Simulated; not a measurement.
# ScAs: a phonon dispersion with imaginary modes

ScAs in the cubic space group Pm3̄m; a = 3.390 Å. The phonons were computed with PBE by density-functional perturbation theory on 4 × 4 × 4 wavevectors, at the computed lattice constants.

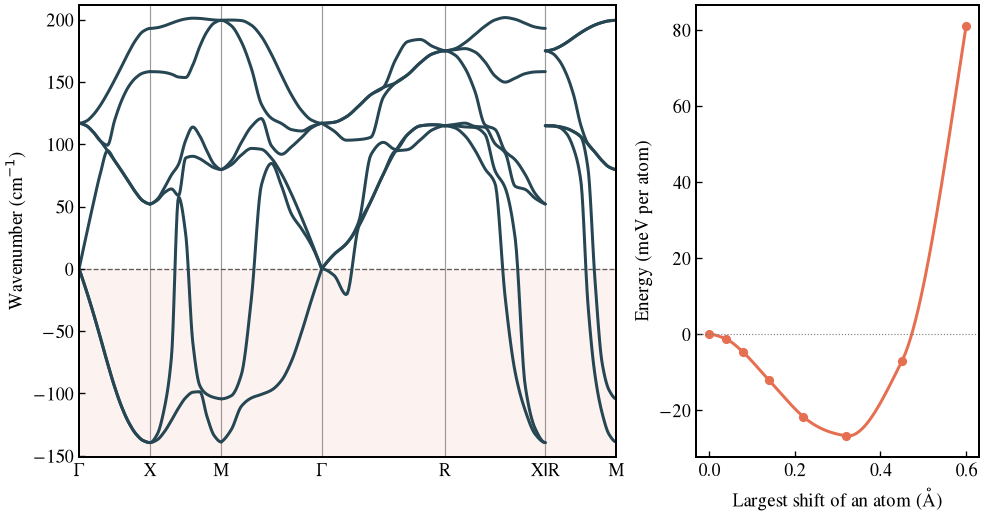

Imaginary frequencies are drawn below zero, as usual. Two branches dip below zero; the softest mode has 139i cm⁻¹, at X. A static lattice of this kind isn't a minimum of the energy with PBE: displacing the atoms along the softest mode lowers it. In it Sc has 100 % of the kinetic energy. The right-hand panel shows the energy as the atoms are moved along this pattern in the fixed cell: it falls to −26.7 meV per atom at a shift of about 0.32 Å and then rises again, one side of a double well. Interpolated over the whole Brillouin zone, roughly 19 % of the modes are imaginary. Vibrations at finite temperature, which this calculation leaves out, can still hold such a structure together.

The structure was drawn up for calculations; no measured crystal of this kind stands behind it.

Run time: 3.6 min on 4 threads of Arm Neoverse V2, shared host (DFPT phonons, PBE, ScAs, 2 atoms, k-mesh 12×12×12, cutoff 420 eV, q-mesh 4×4×4).
